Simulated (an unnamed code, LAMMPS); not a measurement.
# Glassy 85GeO2-15Al2O3 (mol %) (86 atoms): where an added charge goes, part 2 of 4

Aim: add and remove one electron in glassy 85GeO2-15Al2O3 (mol %) (86 atoms), with atoms held and relaxed, and read trapping energy and localisation.

unnamed code; Kohn-Sham DFT, LDA, PAW (set soft_1), plane waves.

The cell: 22 Ge, 8 Al and 56 O. The quench rate of 25 K/ps is many orders above laboratory rates. The network of bonds at the start is that of the classical potential that made the cell. Sampling is at Γ alone, for a cell whose shortest periodic width is 11 Å.

So far. Step 2 (Single point at the start): The r.m.s. force at the start is 0.70 eV/Å. Step 3 (Relaxation): The relaxation converged after 14 steps, 5.79 eV below its start, with a largest force component of 0.032 eV/Å.

**4. Single point at the relaxed geometry**

The electronic structure is read at the final geometry, in a run of its own.

input.yaml reads:

```yaml
crystal:
  lattice:
    - [10.61135, 0.0, 0.0]
    - [0.0, 10.61135, 0.0]
    - [0.0, 0.0, 10.61135]
  atoms:
    - { symbol: Ge, position: [0.69515, 0.26186, 0.43292] }
    - { symbol: Ge, position: [0.28774, 0.46917, 0.70536] }
    - { symbol: Ge, position: [0.8141, 0.54845, 0.10541] }
    - { symbol: Ge, position: [0.50943, 0.0251, 0.76048] }
    - { symbol: Ge, position: [0.03201, 0.96757, 0.22042] }
    - { symbol: Ge, position: [0.72906, 0.73915, 0.8956] }
    [... 74 atom lines left out ...]
    - { symbol: O, position: [0.38125, 0.13997, 0.00574] }
    - { symbol: O, position: [0.56465, 0.78139, 0.31124] }
    - { symbol: O, position: [0.41045, 0.57674, 0.22469] }
    - { symbol: O, position: [0.44988, 0.02769, 0.36267] }
    - { symbol: O, position: [0.19111, 0.93267, 0.97477] }
    - { symbol: O, position: [0.55306, 0.70683, 0.56324] }
kpoints:
  mp_grid: { grid: [1, 1, 1] }
hamiltonian:
  xc: lda
  pseudopotentials: { kind: paw, paw: { folder: soft_1 }, xc_functional: pbe }
scf:
  occupations: { method: fixed }
output:
  forces: true
  stress: true
  populations: true
  dos:
    method: { smearing: { sigma: 0.15 } }
    de: 0.1
    projected: { site_lists: { Al: [Al], Ge: [Ge], O: [O] } }
  eigenvalues: true
  write_density: true
  write_potential: true
  volumetric_format: npy
```

Run with:

```console
> dft run input.yaml --threads 4 --pin off --max-ram 8192MiB --backend cpu --events-out ev --progress --plain --runs-dir out
```

Numbers of over 12 decimals in the logs are rounded to 6 here.

What it wrote:

```text
[...]
Crystal: 86 atoms, lattice volume = 1194.846 Å³
Basis set: ecut = 420 eV, 23439 PW (Γ)
Bands: 420, of which v1, the nominal top of the filled ones, is band 334 counted from 1 (333 counted from 0)
Symmetry: 1 space group operations
[...]
k-points: 1
[...]
SCF iter   1: F=—  HF=-127989.012201 eV  |F-HF|=—  |Δ(HF+E_count)|=         —  Δρ=9.74e-2  dr2=8.18e1  ethr=3.10e-3  ⟨swp⟩=5.0  Hψ=1405  notcnv=0  defer=82
[...]
SCF iter  12: F=-127960.553444 eV  HF=-127960.553444 eV  |F-HF|=5.30e-8  |Δ(HF+E_count)|=   8.15e-8  Δρ=1.91e-6  dr2=5.75e-8  ethr=1.50e-11  ⟨swp⟩=17.0  Hψ=3826  notcnv=0
SCF 1 converged in 12 iterations: F = -127960.553444 eV  dr2 = 5.75e-8
[...]
SCF converged after 12 iterations
Free energy (F): -127960.553444 eV
[...]
Internal energy: -127960.553444 eV  (E = F + TS)
E sigma→0 (E₀):  -127960.553444 eV
Fermi energy:    3.616486 eV
[...]
--- Forces (eV/Å), atoms counted from 1 ---
  atom   1  Ge     0.00571762    -0.01273523    -0.00627833
  atom   2  Ge     0.00324455     0.00982758     0.01556954
  atom   3  Ge    -0.00919928     0.00683328     0.00172443
  atom   4  Ge    -0.00231743    -0.00885120    -0.00283779
  atom   5  Ge    -0.01081309     0.00197132     0.00044387
  atom   6  Ge    -0.01675959    -0.01422820     0.01149955
  atom   7  Ge     0.00031633     0.00597392     0.00236508
  atom   8  Ge     0.01026935     0.00091205     0.00731236
  atom   9  Ge    -0.00169061     0.00634952    -0.00752502
  atom  10  Ge     0.01044566    -0.00552936    -0.00537744
  atom  11  Ge    -0.00133833     0.00672956    -0.01349395
  atom  12  Ge    -0.00793752    -0.00414864     0.01691332
  atom  13  Ge    -0.01199749    -0.00002024    -0.00225376
  atom  14  Ge    -0.00386799     0.00580402     0.00122632
[...]
atom  85  O     -0.00232092    -0.00201346     0.00060756
  atom  86  O     -0.00026393     0.00849599     0.03179899
  max |Σ_I F_I| component: 1.19e-4 eV/Å
--- Stress (GPa, compression-positive) ---
       -3.770446      -0.004393      -1.792257
       -0.004393      -4.266474      -0.881678
       -1.792257      -0.881678      -2.318054
  P = ⅓ Tr σ = -3.4517 GPa (-34.517 kbar)
--- Band table (eV) ---
[...]
--- Löwdin populations: 86 sites ---
  site symbol       q [e]
     0     Ge     12.5278
     1     Ge     12.5147
     2     Ge     12.5303
[...]
85      O      6.7365
  spilling = 0.006735 (of n_electrons = 668.000000)
```

Elapsed: 21 s, on 4 threads of Arm Neoverse V2, shared host; peak memory 1.5 GiB; 80 s of CPU time.

Read from the output:

```yaml
free_energy: -127960.5534 eV
free_energy_per_atom: -1487.9134 eV/atom
scf_cycles: 12
pressure: -3.452 GPa
r_m_s_force_component: 0.0077 eV/Å
longest_force: 0.03389 eV/Å
fermi_energy: 3.616 eV
spacing_of_highest_filled_and_lowest_empty_level: 2.246 eV
spilling_of_the_projection: 0.006735
```

Löwdin charges by element and coordination (they lack the spilled electrons, 0.052 e an atom on average):

| element | coordination | atoms | mean charge (e) | spread | least | most |
| --- | --- | --- | --- | --- | --- | --- |
| Al | all | 8 | 1.31 | 0.0108 | 1.29 | 1.33 |
| Al | 4 | 7 | 1.31 | 0.011 | 1.29 | 1.33 |
| Al | 5 | 1 | 1.30 | 0 | 1.30 | 1.30 |
| Ge | all | 22 | 1.47 | 0.0121 | 1.45 | 1.49 |
| O | all | 56 | -0.685 | 0.0519 | -0.864 | -0.610 |
| O | 2 | 47 | -0.684 | 0.0534 | -0.864 | -0.610 |
| O | 3 | 9 | -0.693 | 0.0425 | -0.766 | -0.647 |

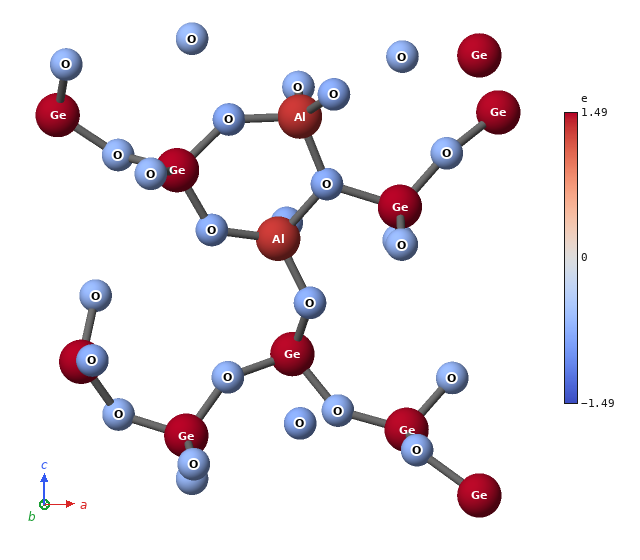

Atoms coloured by Löwdin charge. Drawn is a slice 5 Å thick, seen along the normal of the ac plane. Bonds to atoms that aren't drawn are left out.

Density of states as counts of states in windows of 1 eV (from the Fermi level), total and the larger projections:

| from (eV) | to (eV) | total | O p | Ge p | Ge s |
| --- | --- | --- | --- | --- | --- |
| -14 | -11 | 0.0 | 0.0 | 0.0 | 0.0 |
| -11 | -10 | 0.3 | 0.1 | 0.0 | 0.1 |
| -10 | -9 | 10.3 | 5.3 | 0.4 | 3.7 |
| -9 | -8 | 12.5 | 6.8 | 0.7 | 3.6 |
| -8 | -7 | 13.3 | 7.8 | 1.0 | 2.8 |
| -7 | -6 | 15.8 | 10.7 | 2.0 | 1.2 |
| -6 | -5 | 35.9 | 26.4 | 6.4 | 0.4 |
| -5 | -4 | 36.7 | 28.4 | 5.0 | 0.3 |
| -4 | -3 | 33.5 | 27.5 | 2.7 | 0.2 |
| -3 | -2 | 57.2 | 51.4 | 2.1 | 0.2 |
| -2 | -1 | 83.8 | 79.2 | 1.3 | 0.1 |
| -1 | 0 | 36.0 | 34.5 | 0.3 | 0.0 |
| 0 | 1 | 0.7 | 0.7 | 0.0 | 0.0 |
| 1 | 2 | 0.0 | 0.0 | 0.0 | 0.0 |
| 2 | 3 | 2.0 | 0.3 | 0.1 | 0.8 |
| 3 | 4 | 7.2 | 2.0 | 0.8 | 2.7 |
| 4 | 5 | 12.9 | 3.3 | 1.7 | 4.4 |

With fixed occupations the program's Fermi level is the highest filled level; weight inside the gap is the broadening of levels at its edges.

Between -26 and -14 eV lie 332 more states.

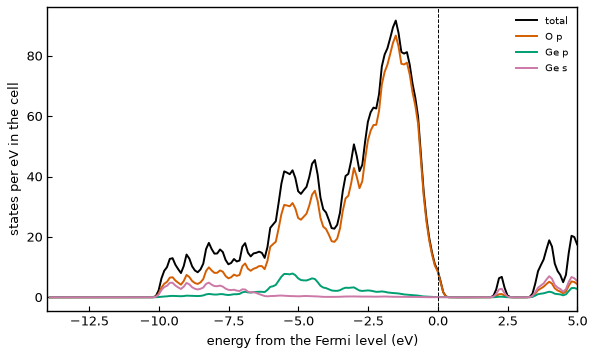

Total and projected density of states, with the broadening of the input.

The levels nearest the highest filled one (over half full), pooled over k-points and spins:

| level less the highest filled one (eV) | occupation |
| --- | --- |
| -0.545 | 2 |
| -0.457 | 2 |
| -0.443 | 2 |
| -0.310 | 2 |
| -0.205 | 2 |
| 0 | 2 |
| 2.25 | 0 |
| 3.60 | 0 |
| 3.79 | 0 |
| 3.94 | 0 |
| 4.02 | 0 |
| 4.11 | 0 |

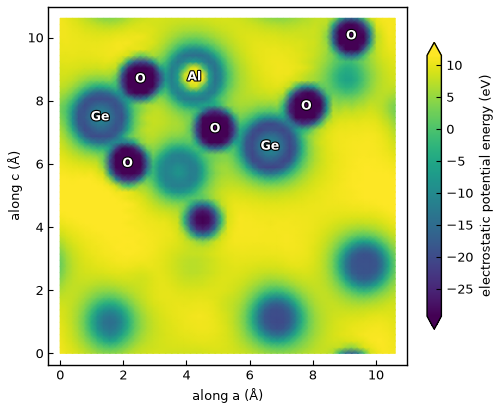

Electrostatic potential energy in the ac plane at fractional y = 0.487, with atoms of Ge and Al and O within 0.2 Å of it. With pseudopotentials it is smooth inside the atoms' cores, unlike the true potential. The map starts off the cell's origin, so that atoms lie inside it.

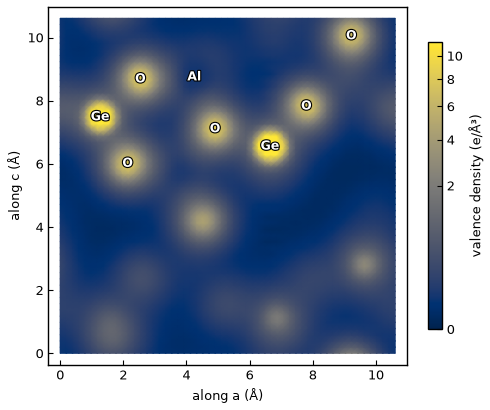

Valence density in the ac plane at fractional y = 0.487, with atoms of Ge and Al and O within 0.2 Å of it. It is the smooth field of the valence electrons, not physical close to the nuclei. The map starts off the cell's origin, so that atoms lie inside it. The colour scale is stretched toward low values.

The highest filled and lowest empty levels differ by 2.25 eV (at Γ alone); a local or semilocal functional tends to put such gaps too low. In a disordered cell it changes from sample to sample, and tail or defect levels can set it. Mean Löwdin charges: Al +1.31, Ge +1.47, O -0.69 e (they miss 0.67 % of the electrons, so they add up to more than the cell's charge). The largest share in the top eV of filled states is O p (97 % of the projected weight), and in the lowest eV of empty states Ge s (43 % of the projected weight).

**5. An extra electron, atoms held**

The electron count changes by one with the atoms held: a vertical process, on a uniform background, with spin and a narrow Fermi–Dirac smearing. Its energy against the neutral cell hangs on the program's zero of potential.

input.yaml reads:

```yaml
crystal:
  lattice:
    - [10.61135, 0.0, 0.0]
    - [0.0, 10.61135, 0.0]
    - [0.0, 0.0, 10.61135]
  atoms:
    [... the 86 atom lines of step 4 ...]
total_charge: -1
kpoints:
  mp_grid: { grid: [1, 1, 1] }
hamiltonian:
  xc: lda
  pseudopotentials: { kind: paw, paw: { folder: soft_1 }, xc_functional: pbe }
scf:
  occupations: { method: fermi_dirac, width: 0.01 }
  lower_state_search: "off"
output:
  forces: true
  stress: true
  populations: intrinsic
  dos:
    method: { smearing: { sigma: 0.1 } }
    de: 0.1
    projected: { site_lists: { Al: [Al], Ge: [Ge], O: [O] } }
  eigenvalues: true
  write_density: true
  write_potential: true
  volumetric_format: npy
magnetization:
  spin_polarized: true
  initial_magnetization: 1
```

What it wrote:

```text
[...]
Crystal: 86 atoms, lattice volume = 1194.846 Å³
Basis set: ecut = 420 eV, 23439 PW (Γ)
Bands: 421, of which v1, the nominal top of the filled ones, is band 335 counted from 1 (334 counted from 0)
Symmetry: 1 space group operations
[...]
k-points: 1
[...]
Starting moments: Σ|m| = 1 μB on 86 of 86 sites
[...]
SCF iter   1: F=—  HF=-127980.134034 eV  |F-HF|=—  |Δ(HF+E_count)|=         —  Δρ=4.75e-2 (↑4.57e-2 ↓4.75e-2)  dr2=7.56e1  dr2_m=1.60e-2  M=1.000 μB ∫|m|=1.055 μB  β_m=1.00  ethr=3.10e-3  ⟨swp⟩=6.0  Hψ=3400  notcnv=0
[...]
spin=Collinear: Resta preconditioning applied to the charge; magnetization (m = ρ↑ − ρ↓) channel mixes plain (no charge-response kernel on spin).
SCF iter   2: F=—  HF=-127963.321636 eV  |F-HF|=—  |Δ(HF+E_count)|=         —  Δρ=2.76e-2 (↑2.76e-2 ↓2.75e-2)  dr2=2.33e1  dr2_m=1.87e-3  M=0.582 μB ∫|m|=0.642 μB  β_m=0.30  ethr=3.10e-3  ⟨swp⟩=2.0  Hψ=1322  notcnv=0  defer=160
[...]
SCF iter   9: F=—  HF=-127954.684521 eV  |F-HF|=—  |Δ(HF+E_count)|=   3.93e-4  Δρ=1.53e-4 (↑1.53e-4 ↓1.02e-4)  dr2=7.93e-5  dr2_m=1.41e-4  M=0.409 μB ∫|m|=0.450 μB  β_m=0.30  ethr=5.78e-8  ⟨swp⟩=2.0  Hψ=1352  notcnv=0  defer=160
[...]
spin-set hold released at iteration 9 (site moments contracting): the magnetisation degrees of freedom join the quasi-Newton model from the next iteration; the mixer history was flushed
SCF iter  10: F=—  HF=-127954.685984 eV  |F-HF|=—  |Δ(HF+E_count)|=   1.46e-3  Δρ=1.27e-4 (↑1.27e-4 ↓9.11e-5)  dr2=4.86e-5  dr2_m=1.09e-4  M=0.392 μB ∫|m|=0.431 μB  β_m=0.65  ethr=1.19e-8  ⟨swp⟩=2.0  Hψ=1285  notcnv=0  defer=160
[...]
SCF iter  19: F=-127954.686330 eV  HF=-127954.686330 eV  |F-HF|=8.15e-10  |Δ(HF+E_count)|=   1.19e-8  Δρ=2.40e-7 (↑2.34e-7 ↓2.40e-7)  dr2=1.21e-9  dr2_m=4.25e-10  M=-0.002 μB ∫|m|=0.002 μB  ethr=3.50e-12  ⟨swp⟩=6.0  Hψ=4680  notcnv=0
WARN: the starting moments were not kept: the SCF closed with an absolute magnetisation of 1.7e-3 μB, where they sum to 1 μB in size (86 sites). That is at most 0.1 of that sum. Measured as dr2_m measures the in/out step, that magnetisation stands 3.8e-8 eV from none, [...]
SCF 1 converged in 19 iterations: F = -127954.686330 eV  dr2 = 1.21e-9
[...]
SCF converged after 19 iterations
Magnetization: -0.0016 μB (334.4992 up, 334.5008 down)
Absolute magnetization: 0.0017 μB (∫|ρ↑−ρ↓|, with the PAW one-centre terms)
[...]
Per-site moments (μB) at R_I (Å): [(-5.477544388065525e-6, 0.702696), (-3.7059364081332424e-6, 0.714870), (-8.917511874894355e-6, 0.707411), (-1.1492366432766404e-5, 0.702292), (-4.063891058020736e-6, 0.700153), [...]
Free energy (F): -127954.686330 eV
[...]
Internal energy: -127954.672468 eV  (E = F + TS)
E sigma→0 (E₀):  -127954.679399 eV
Entropy (-TS):   -0.013863 eV (-0.161 meV/atom)
Fermi energy:    5.897235 eV
[...]
--- Forces (eV/Å), atoms counted from 1 ---
  atom   1  Ge    -0.05607345     0.05305743     0.07497726
  atom   2  Ge     0.03954101     0.02710830     0.07485972
  atom   3  Ge    -0.01835918     0.02359046    -0.10346591
  atom   4  Ge     0.04642694    -0.04823887     0.15723763
  atom   5  Ge    -0.03811336     0.02265029    -0.05704970
  atom   6  Ge    -0.08097571    -0.07441130    -0.01785588
  atom   7  Ge    -0.06367987     0.00910590    -0.06947606
  atom   8  Ge    -0.00890559     0.03323037     0.13984312
  atom   9  Ge    -0.08368628    -0.02658348     0.00444845
  atom  10  Ge    -0.02338844     0.01264555    -0.01712043
  atom  11  Ge    -0.07363253     0.05205122    -0.07743872
  atom  12  Ge    -0.02927974    -0.01871183    -0.15398849
  atom  13  Ge    -0.02431546    -0.02744804     0.03509558
  atom  14  Ge     0.14298443     0.11089206     0.06290266
[...]
atom  85  O     -0.05030226     0.01386695     0.01540060
  atom  86  O     -0.12585112    -0.06426645    -0.01686926
  max |Σ_I F_I| component: 1.50e-4 eV/Å
--- Stress (GPa, compression-positive) ---
       -3.071731       0.020297      -1.659422
        0.020297      -3.441709      -0.864721
       -1.659422      -0.864721      -1.627133
  P = ⅓ Tr σ = -2.7135 GPa (-27.135 kbar)
--- Band table (eV) ---
[...]
--- intrinsic populations: 86 sites ---
  site symbol       q [e]    m [muB]
     0     Ge     12.5742    -0.0000
     1     Ge     12.5562    -0.0000
     2     Ge     12.5811    -0.0000
[...]
85      O      6.8065    -0.0000
  spilling = -0.000000 (of n_electrons = 669.000000)
```

The job ended after 59 s (4 threads; peak memory 2.6 GiB; 3.9 min of CPU time).

The program notes that starting moments were not kept.

An extra electron, atoms held: the energy stands 5.87 eV above that of the reference. An odd electron should give 1 μB; this run ended with the carrier shared between both spins.

The levels nearest the highest filled one (over half full), pooled over k-points and spins:

| level less the highest filled one (eV) | occupation |
| --- | --- |
| -2.52 | 1 |
| -2.33 | 1 |
| -2.33 | 1 |
| 0 | 0.501 |
| 1.0e-4 | 0.499 |
| 1.39 | 0 |
| 1.39 | 0 |
| 1.56 | 0 |

**6. An extra electron, atoms relaxed**

The atoms now respond to the charge; the energy gained comes from screening by the atoms, from trapping if the charge localises, and from any strain left in the reference.

input.yaml, the sections that differ from step 5:

```yaml
output:
  forces: true
relax:
  f_tol: 0.05
  max_steps: 90
# crystal, total_charge, kpoints, hamiltonian, scf, magnetization: as in step 5
```

What it wrote:

```text
[...]
Crystal: 86 atoms, lattice volume = 1194.846 Å³
Basis set: ecut = 420 eV, 23439 PW (Γ)
Bands: 421, of which v1, the nominal top of the filled ones, is band 335 counted from 1 (334 counted from 0)
Symmetry: 1 space group operations
[...]
k-points: 1
[...]
Starting moments: Σ|m| = 1 μB on 86 of 86 sites
[...]
SCF iter   1: F=—  HF=-127980.134034 eV  |F-HF|=—  |Δ(HF+E_count)|=         —  Δρ=4.75e-2 (↑4.57e-2 ↓4.75e-2)  dr2=7.56e1  dr2_m=1.60e-2  M=1.000 μB ∫|m|=1.055 μB  β_m=1.00  ethr=3.10e-3  ⟨swp⟩=6.0  Hψ=3400  notcnv=0
[...]
SCF iter   2: F=—  HF=-127963.321629 eV  |F-HF|=—  |Δ(HF+E_count)|=         —  Δρ=2.76e-2 (↑2.76e-2 ↓2.75e-2)  dr2=2.33e1  dr2_m=1.87e-3  M=0.582 μB ∫|m|=0.642 μB  β_m=0.30  ethr=3.10e-3  ⟨swp⟩=2.0  Hψ=1322  notcnv=0  defer=160
[...]
SCF iter   9: F=—  HF=-127954.685911 eV  |F-HF|=—  |Δ(HF+E_count)|=   3.99e-4  Δρ=1.53e-4 (↑1.53e-4 ↓1.02e-4)  dr2=7.93e-5  dr2_m=1.41e-4  M=0.409 μB ∫|m|=0.450 μB  β_m=0.30  ethr=5.78e-8  ⟨swp⟩=2.0  Hψ=1352  notcnv=0  defer=160
[...]
SCF iter  11: F=—  HF=-127954.686161 eV  |F-HF|=—  |Δ(HF+E_count)|=   1.77e-4  Δρ=6.33e-5 (↑6.33e-5 ↓6.31e-5)  dr2=5.01e-6  dr2_m=4.30e-5  M=0.328 μB ∫|m|=0.360 μB  β_m=0.82  ethr=7.25e-9  ⟨swp⟩=3.0  Hψ=2073  notcnv=0
[...]
SCF iter  14: F=-127954.686316 eV  HF=-127954.686313 eV  |F-HF|=2.57e-6  |Δ(HF+E_count)|=   2.51e-5  Δρ=1.61e-5 (↑1.58e-5 ↓1.61e-5)  dr2=2.03e-6  dr2_m=2.45e-6  M=0.110 μB ∫|m|=0.121 μB  β_m=0.94  ethr=7.48e-10  ⟨swp⟩=1.0  Hψ=2538  notcnv=0
SCF iter  15: F=-127954.686327 eV  HF=-127954.686329 eV  |F-HF|=2.33e-6  |Δ(HF+E_count)|=   1.60e-5  Δρ=1.18e-5 (↑1.18e-5 ↓9.74e-6)  dr2=3.91e-6  dr2_m=2.05e-7  M=0.033 μB ∫|m|=0.036 μB  ethr=3.03e-10  ⟨swp⟩=1.0  Hψ=2540  notcnv=0
[...]
SCF 1 converged in 15 iterations: F = -127954.686327 eV  dr2 = 3.91e-6
[...]
relax step   1: F+E_penalty+E_count = -127954.68632698 eV  Δ(F+E_penalty+E_count) = +0.000e0 eV  max|allowed force component| = 2.220e-1 eV/Å  Δτ_max = 0.0000 Å  (15 SCF iters, dr2 threshold 6.25e-5 eV, accepted)
[...]
relax step   2: F+E_penalty+E_count = -127954.70714361 eV  Δ(F+E_penalty+E_count) = -2.082e-2 eV  max|allowed force component| = 1.117e-1 eV/Å  Δτ_max = 0.0177 Å  (12 SCF iters, dr2 threshold 3.08e-6 eV, accepted)
[...]
relax step   3: F+E_penalty+E_count = -127954.72108827 eV  Δ(F+E_penalty+E_count) = -1.394e-2 eV  max|allowed force component| = 3.344e-2 eV/Å  Δτ_max = 0.0271 Å  (14 SCF iters, accepted)
SCF converged after 14 iterations
Magnetization: 0.0034 μB (334.5017 up, 334.4983 down)
Absolute magnetization: 0.0035 μB (∫|ρ↑−ρ↓|, with the PAW one-centre terms)
[...]
Per-site moments (μB) at R_I (Å): [(1.1037705831843607e-5, 0.704372), (7.183307279934129e-6, 0.716051), (1.9127917617040077e-5, 0.710509), (2.7481876908674472e-5, 0.704750), (7.724822046978846e-6, 0.701104), [...]
Free energy (F): -127954.721088 eV
[...]
Internal energy: -127954.707225 eV  (E = F + TS)
E sigma→0 (E₀):  -127954.714157 eV
Entropy (-TS):   -0.013863 eV (-0.161 meV/atom)
Fermi energy:    5.834262 eV
[...]
Σ components = -127954.721088   (vs F -127954.721088, Δ=0.00e0)
--- Forces (eV/Å), atoms counted from 1 ---
  atom   1  Ge     0.01580762     0.00090471    -0.01033561
  atom   2  Ge     0.00430739     0.00703541     0.00008404
  atom   3  Ge     0.01365922     0.01463961     0.01489567
  atom   4  Ge    -0.00896336     0.00840013    -0.00500923
[...]
atom  86  O      0.00943020     0.01818180     0.00530946
  max |Σ_I F_I| component: 1.71e-4 eV/Å
--- Relaxed structure (3 steps of the walk, 3 accepted, 0 SCFs on fresh bases) ---
  F+E_penalty+E_count = -127954.72108827 eV   max|allowed force component| = 3.344e-2 eV/Å
  atoms:
    - { symbol: Ge, position: [0.695167, 0.262041, 0.433195] }
    - { symbol: Ge, position: [0.287558, 0.469533, 0.705314] }
    - { symbol: Ge, position: [0.813951, 0.547947, 0.106087] }
    - { symbol: Ge, position: [0.509566, 0.025997, 0.759318] }
[...]
- { symbol: O, position: [0.552743, 0.705919, 0.563507] }
```

It took 1.9 min on 4 threads; peak memory 2.5 GiB.

The relaxation converged after 3 steps, 0.0348 eV below its start, with a largest force component of 0.033 eV/Å.

An extra electron, atoms relaxed: the energy stands 5.83 eV above that of the reference. An odd electron should give 1 μB; this run ended with the carrier shared between both spins.

(Part 2 of 4 ends here.)

[Logs are printed without paths, hosts, clocks, repeated set-up lines and the standing remarks that a program may print on its own settings, such as how far it seeks lower states.]

[Hosts, paths, dates, database ids (printed as entryN), source tags and the programs' standing remarks are cut or masked in the printed files.]
